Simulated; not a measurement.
# Relaxation around Ga on the In site in InP

Ga on the In site in InP, a crystal with space group F4̄3m: neutral, in a supercell of 54 atoms. The atoms were relaxed with r²SCAN.

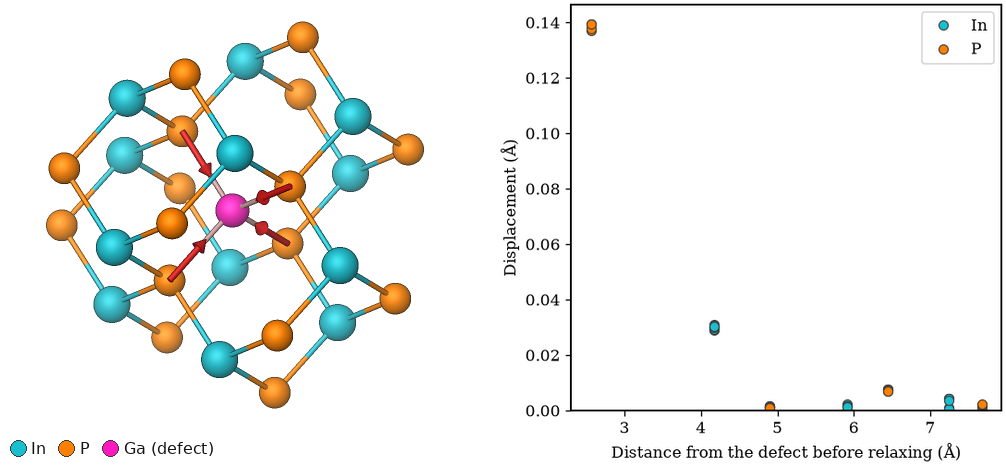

Left: the surroundings of the defect before relaxing, with arrows 11 times as long as the displacements. Right: how far each other atom moves.

The nearest neighbours of the Ga atom are four P. Their distance from it shrinks from 2.56 to 2.42 Å on average. The largest displacement of another atom is 0.14 Å; beyond 6.3 Å, half the shortest distance between a defect and its periodic image, no atom moves by more than 0.01 Å.

Measured cost: 9.1 min on 4 threads of Arm Neoverse V1, shared host (relaxation of atoms, r2SCAN, In26GaP27, 54 atoms, k-mesh 2×2×2, cutoff 500 eV).
